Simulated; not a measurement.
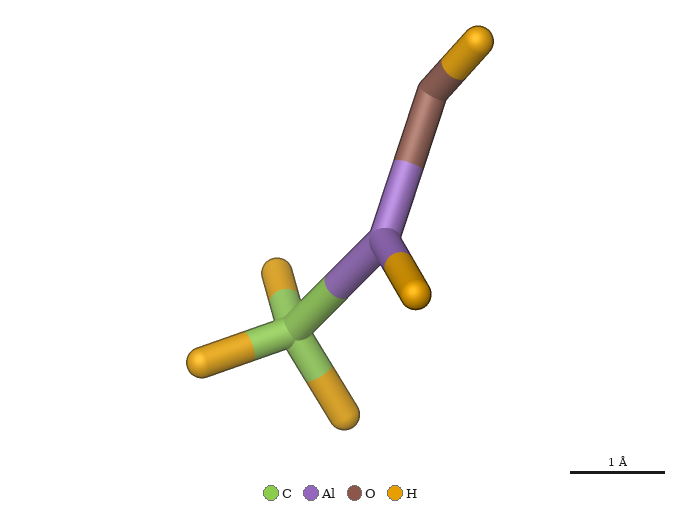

The picture shows the input geometry.

Input file:

```yaml
crystal:
  periodic: [false, false, false]
  atoms:
    - {symbol: C, position_ang: [-0.777886, 0.982158, -0.070932]}
    - {symbol: Al, position_ang: [0.579722, -0.394157, -0.239890]}
    - {symbol: O, position_ang: [0.544632, -1.676399, 0.876832]}
    - {symbol: H, position_ang: [-0.325105, 1.954535, 0.149280]}
    - {symbol: H, position_ang: [-1.491448, 0.755378, 0.724306]}
    - {symbol: H, position_ang: [-1.335670, 1.104960, -1.004782]}
    - {symbol: H, position_ang: [1.716753, -0.394544, -1.350160]}
    - {symbol: H, position_ang: [1.181201, -2.389131, 0.859547]}
basis:
  gaussian: {orbitals: "6-31G*"}
hamiltonian: {xc: {name: BLYP}}
md: {timestep: 0.5 fs, n_steps: 30, ensemble: nvt_nose_hoover, temperature: 700, initial_velocities: maxwell_boltzmann, seed: 898}
```

It was started with:

```sh
dft run in.yaml --threads 2 --pin off --events-out ev --progress --plain --max-ram 32768MiB --backend cpu
```

Result (its end):

```
mean field -9761.69692497 eV, -358.7357452768 hartree, gradient 2.1e-5 eV, S^2 0.000000; 1 other end points of the search recorded, 0 dependent functions left out
the calculation of the forces begins
reference -9761.69724712 eV, -358.7357571157 hartree; 16, 16 occupied and 43, 43 virtual orbitals, 734 factors
md step    30: t =    15.00 fs  T =   268.5 K  F+E_penalty+E_count = -9761.69692497 eV  E_kin = 0.208246 eV  conserved = -9761.49024552 eV  (26 SCF iters)
Total energy: -9761.69724712 eV, -358.7357571157 hartree
Atom 0 at    -0.808006     1.126288    -0.108748 Å, force    -0.333495     0.418488    -0.193996 eV/Å
Atom 1 at     0.528994    -0.425345    -0.231875 Å, force     1.222897     0.671870     0.460309 eV/Å
Atom 2 at     0.632514    -1.782616     0.878857 Å, force    -0.202849     0.155835    -0.055349 eV/Å
Atom 3 at    -0.320806     2.176911     0.045099 Å, force    -0.449681    -1.698745    -0.060234 eV/Å
Atom 4 at    -1.618500     0.977060     0.668703 Å, force     0.713552     0.186548    -0.524911 eV/Å
Atom 5 at    -1.347548     1.213311    -1.101622 Å, force     0.331581    -0.066415     0.643650 eV/Å
Atom 6 at     1.950264    -0.165173    -1.105961 Å, force    -0.828060    -0.214665     0.192355 eV/Å
Atom 7 at     1.404206    -2.367600     1.075901 Å, force    -0.453945     0.547085    -0.461823 eV/Å
Dipole moment:    -0.021487    -0.071848    -0.057208 e Å
```

The calculation finished and met its thresholds.

Cost: the calculation behind this (8 atoms in its input) took 43 s of wall time on 2 threads (processor not recorded). The program was a development build.
